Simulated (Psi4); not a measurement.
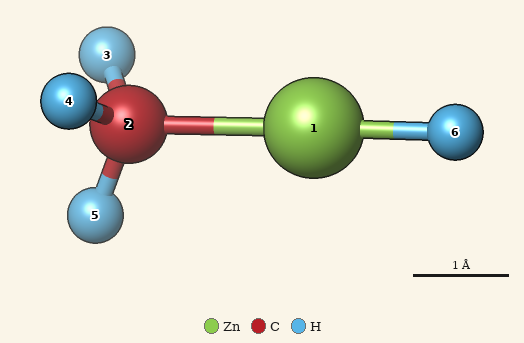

*The structure (ball-and-stick view, seen at a tilt; atoms are numbered from 1 in the order of the input). Sticks mark near contacts.*

Polarizability calculation of CH4Zn

The run: polarizability calculation of CH4Zn. Method and program: PBE/cc-pVDZ, RKS (Psi4 1.11).

The geometry comes from this level: GFN2-xTB.

### Input (job.py)
```python
import psi4

psi4.set_memory('1600 MB')
psi4.set_num_threads(1)
psi4.set_output_file('run.log', False)

geom = psi4.geometry("""
Zn    -0.02643727     0.02413180    -2.43699081
C      0.00402512     0.00100155     1.35585960
H     -0.82359934     1.69446072     2.17207010
H      1.90567541    -0.13426504     2.12025381
H     -1.04326110    -1.58432749     2.13830070
H     -0.01638393    -0.00102045    -5.34951230
units au
symmetry c1
""")

psi4.set_options({
    'basis': 'cc-pVDZ',
    'reference': 'rks',
    'puream': True,
    'scf_type': 'pk',
    'dft_radial_points': 99,
    'dft_spherical_points': 590,
})

energy_value = psi4.properties("pbe", properties=['dipole_polarizabilities'], molecule=geom)
print('E =', round(energy_value, 9))
```

Launched with:
```bash
python job.py
```

### Log
```
h
    h
    h

    -----------------------------------------------------------------------

    Memory:     1.5 GiB
    Threads:    1
                ecpint, einsums, f̶o̶r̶t̶e̶, gauxc, gcp, g̶d̶m̶a̶, geometric, g̶p̶u̶_̶d̶f̶c̶c̶,
                i̶n̶t̶e̶g̶r̶a̶t̶o̶r̶x̶x̶, i̶p̶i̶, libefp, m̶d̶i̶, m̶p̶2̶d̶, m̶r̶c̶c̶, ooo,
                o̶p̶e̶n̶f̶e̶r̶m̶i̶o̶n̶p̶s̶i̶4̶, pcmsolver, p̶s̶i̶4̶f̶o̶c̶k̶c̶i̶, p̶s̶i̶x̶a̶s̶,
                p̶y̶e̶i̶n̶s̶u̶m̶s̶, r̶e̶s̶p̶, s̶i̶m̶i̶n̶t̶, s̶n̶s̶m̶p̶2̶,
                v̶2̶r̶d̶m̶_̶c̶a̶s̶s̶c̶f̶

   => Loading Basis Set <=

    Name: CC-PVDZ
    Role: ORBITAL
    Keyword: BASIS

         ---------------------------------------------------------
                                   SCF
                              RKS Reference
                        1 Threads,   1525 MiB Core
         ---------------------------------------------------------

  ==> Geometry <==

    Molecular point group: c1
    Full point group: C1

    Geometry (in Bohr), charge = 0, multiplicity = 1:

       Center              X                  Y                   Z               Mass
    ------------   -----------------  -----------------  -----------------  -----------------
         ZN          -0.006187207078     0.005004907364    -0.705699178566    63.929142010000
         C            0.024275182922    -0.018125342636     3.087151231434    12.000000000000
         H           -0.803349277078     1.675333827364     3.903361731434     1.007825032230
         H            1.925925472922    -0.153391932636     3.851545441434     1.007825032230
         H           -1.023011037078    -1.603454382636     3.869592331434     1.007825032230
         H            0.003866132922    -0.020147342636    -3.618220668566     1.007825032230

  Running in c1 symmetry.

  Rotational constants: A =      5.53029  B =      0.28632  C =      0.28632 [cm^-1]
  Rotational constants: A = 165793.84684  B =   8583.66269  C =   8583.58261 [MHz]
  Nuclear repulsion =   86.865248056629056

  Charge       = 0
  Multiplicity = 1
  Electrons    = 40
  Nalpha       = 20
  Nbeta        = 20

  ==> Algorithm <==

  SCF Algorithm Type is PK.
  DIIS enabled.
  MOM disabled.
  Fractional occupation disabled.
  Guess Type is SAD.
  Energy threshold   = 1.00e-06
  Density threshold  = 1.00e-06
  Integral threshold = 1.00e-12

  ==> Primary Basis <==

  Basis Set: CC-PVDZ
    Blend: CC-PVDZ
    Number of shells: 33
    Number of basis functions: 77
    Number of Cartesian functions: 84
    Spherical Harmonics?: true
    Max angular momentum: 3

  ==> DFT Potential <==

   => LibXC <=

    Version 7.1.2

   => Composite Functional: PBE <=

    PBE GGA Exchange-Correlation Functional

    Deriv               =              1
    GGA                 =           TRUE
    Meta                =          FALSE

    Exchange Hybrid     =          FALSE
    MP2 Hybrid          =          FALSE

   => Exchange Functionals <=

    1.0000     XC_GGA_X_PBE

   => Correlation Functionals <=

    1.0000     XC_GGA_C_PBE

   => LibXC Density Thresholds  <==

    XC_GGA_C_PBE:  1.00E-12
    XC_GGA_X_PBE:  1.00E-15

   => Molecular Quadrature <=

    Radial Scheme          =       TREUTLER
    Pruning Scheme         =           NONE
    Nuclear Scheme         =       TREUTLER

    Blocking Scheme        =         OCTREE
    BS radius alpha        =              1
    Pruning alpha          =              1
    Radial Points          =             99
    Spherical Points       =            590
    Total Points           =         335798
    Total Blocks           =           2495
    Max Points             =            256
    Max Functions          =             77
    Weights Tolerance      =       1.00E-15

  ==> Integral Setup <==

  Using in-core PK algorithm.
   Calculation information:
      Number of atoms:                   6
      Number of AO shells:              33
      Number of primitives:            216
      Number of atomic orbitals:        84
      Number of basis functions:        77

      Integral cutoff                 1.00e-12
      Number of threads:                 1

  Performing in-core PK
  Using 9021012 doubles for integral storage.
  We computed 157238 shell quartets total.
  Whereas there are 157641 unique shell quartets.

  ==> DiskJK: Disk-Based J/K Matrices <==

    J tasked:                  Yes
    K tasked:                   No
    wK tasked:                  No
    Memory [MiB]:              460
    Schwarz Cutoff:          1E-12

  Cached 100.0% of DFT collocation blocks in 0.668 [GiB].

  Minimum eigenvalue in the overlap matrix is 2.5598441631E-03.
  Reciprocal condition number of the overlap matrix is 4.6708365730E-04.
    Using symmetric orthogonalization.

  ==> Pre-Iterations <==

  SCF Guess: Superposition of Atomic Densities via on-the-fly atomic UHF (no occupation information).

   -------------------------
    Irrep   Nso     Nmo
   -------------------------
     A         77      77
   -------------------------
    Total      77      77
   -------------------------

  ==> Iterations <==

                        Total Energy        Delta E     RMS |[F,P]|

   @RKS iter SAD: -1816.67756070323503   -1.81668e+03   0.00000e+00
   @RKS iter   1: -1816.64075811438988    3.68026e-02   5.30728e-02 ADIIS/DIIS
   @RKS iter   2: -1770.31142348166827    4.63293e+01   1.21048e-01 ADIIS
   @RKS iter   3: -1816.98375418802402   -4.66723e+01   5.38210e-02 ADIIS/DIIS
   @RKS iter   4: -1819.56245232012270   -2.57870e+00   3.23169e-03 ADIIS/DIIS
   @RKS iter   5: -1819.55494408018149    7.50824e-03   3.02644e-03 ADIIS/DIIS
   @RKS iter   6: -1819.58948176140893   -3.45377e-02   8.57298e-04 ADIIS/DIIS
   @RKS iter   7: -1819.59063600291825   -1.15424e-03   1.46172e-04 ADIIS/DIIS
   @RKS iter   8: -1819.59066460870031   -2.86058e-05   1.18611e-05 DIIS
   @RKS iter   9: -1819.59066499068535   -3.81985e-07   3.66005e-06 DIIS
   @RKS iter  10: -1819.59066500598306   -1.52977e-08   2.84241e-07 DIIS
  Energy and wave function converged.

  ==> Post-Iterations <==

   Electrons on quadrature grid:
      Ntotal   =   39.9999998100 ; deviation = -1.900e-07

    Orbital Energies [Eh]
    ---------------------

    Doubly Occupied:

       1A   -345.691853     2A    -41.652144     3A    -36.718985
       4A    -36.718983     5A    -36.716910     6A     -9.870853
       7A     -4.618037     8A     -3.052088     9A     -3.052085
      10A     -3.045151    11A     -0.602760    12A     -0.427062
      13A     -0.413069    14A     -0.413053    15A     -0.411572
      16A     -0.411565    17A     -0.330964    18A     -0.330899
      19A     -0.294076    20A     -0.232963

    Virtual:

      21A     -0.037187    22A     -0.037078    23A     -0.009903
      24A      0.059969    25A      0.080766    26A      0.111031
      27A      0.111119    28A      0.177218    29A      0.177709
      30A      0.178474    31A      0.311022    32A      0.392768
      33A      0.392897    34A      0.447353    35A      0.504647
      36A      0.504882    37A      0.594265    38A      0.596091
      39A      0.616557    40A      0.631171    41A      0.631425
      42A      0.715139    43A      0.981972    44A      0.988443
      45A      0.989126    46A      1.058858    47A      1.119038
      48A      1.127843    49A      1.127874    50A      1.388444
      51A      1.421129    52A      1.421222    53A      1.526135
      54A      1.626923    55A      1.627152    56A      1.660002
      57A      1.660730    58A      1.674875    59A      1.951288
      60A      2.056893    61A      2.057099    62A      2.106173
      63A      2.392733    64A      2.405773    65A      2.406277
      66A      3.436930    67A      3.437049    68A      3.562495
      69A      3.562985    70A      3.883116    71A      5.287310
      72A      5.287326    73A      5.294647    74A      5.294662
      75A      5.324685    76A      5.324805    77A      5.474147

    Final Occupation by Irrep:
              A
    DOCC [    20 ]
    NA   [    20 ]
    NB   [    20 ]

  @RKS Final Energy: -1819.59066500598306

   => Energetics <=

    Nuclear Repulsion Energy =             86.8652480566290564
    One-Electron Energy =               -2708.4454137964730762
    Two-Electron Energy =                 879.6510533204176454
    DFT Exchange-Correlation Energy =     -77.6615525865564962
    Empirical Dispersion Energy =           0.0000000000000000
    VV10 Nonlocal Energy =                  0.0000000000000000
    Total Energy =                      -1819.5906650059830554

Computation Completed

Properties will be evaluated at   0.000000,   0.000000,   0.000000 [a0]

Properties computed using the PBE density matrix

 Multipole Moments:

 ------------------------------------------------------------------------------------
     Multipole            Electronic (a.u.)      Nuclear  (a.u.)        Total (a.u.)
 ------------------------------------------------------------------------------------

 L = 1.  Multiply by 2.5417464519 to convert [e a0] to [Debye]
 Dipole X            :         -0.0686752            0.0634662           -0.0052090
 Dipole Y            :          0.0676849           -0.0602647            0.0074203
 Dipole Z            :         -5.1512236            5.3582109            0.2069873
 Magnitude           :                                                    0.2071858

 ------------------------------------------------------------------------------------

         ---------------------------------------------------------
                       CPSCF Linear Response Solver
         ---------------------------------------------------------

   ==> Requested Responses <==

    Dipole polarizabilities

   ==> Coupled-Perturbed RKS Solver <==

    Maxiter             =         100
    Convergence         =   1.000E-06
    Number of equations =           3
   -----------------------------------------------------
     Iter   Residual RMS      Max RMS  Remain  Time [s]
   -----------------------------------------------------
    Guess      2.952e+00    3.051e+00       3         2
        1      9.858e-01    1.251e+00       3         5
        2      2.156e-01    4.175e-01       3         8
        3      9.013e-02    2.123e-01       3        10
        4      1.915e-02    3.790e-02       3        13
        5      5.137e-03    7.363e-03       3        16
        6      6.682e-04    1.370e-03       3        18
        7      1.253e-04    1.952e-04       3        21
        8      1.783e-05    2.823e-05       3        24
        9      4.315e-06    7.099e-06       3        26
       10      5.697e-07    9.005e-07       0        29
   -----------------------------------------------------

    Solver has converged.

   ==> Response Properties <==

    => Dipole polarizabilities <=

              X          Y          Z
    ----- ---------- ---------- ----------
      X     30.77776    0.00103    0.11023
      Y      0.00103   30.77981   -0.06059
      Z      0.11023   -0.06059   51.91620

	total time  =         90 seconds =       1.50 minutes
```

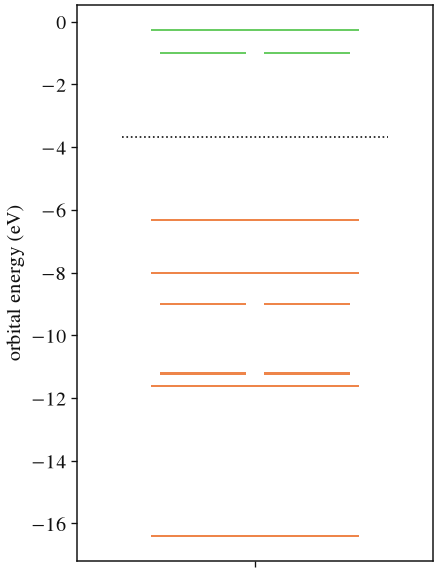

*Orbital energies near the frontier; the dotted line parts filled from empty levels, and levels within 0.02 eV of each other stand side by side.*

Highest filled −6.34 eV, lowest empty −1.01 eV, 5.33 eV apart.

### Summary

```tsv
quantity	value
outcome	converged
total energy	−1819.590665 hartree
basis functions	77
HOMO	−6.34 eV
LUMO	−1.01 eV
dipole moment	0.53 D
hardware	1 thread of Intel Xeon @ 2.90GHz (Ice Lake), 16 GiB of memory available, shared host
wall time	91 s
peak memory	2 GiB
```
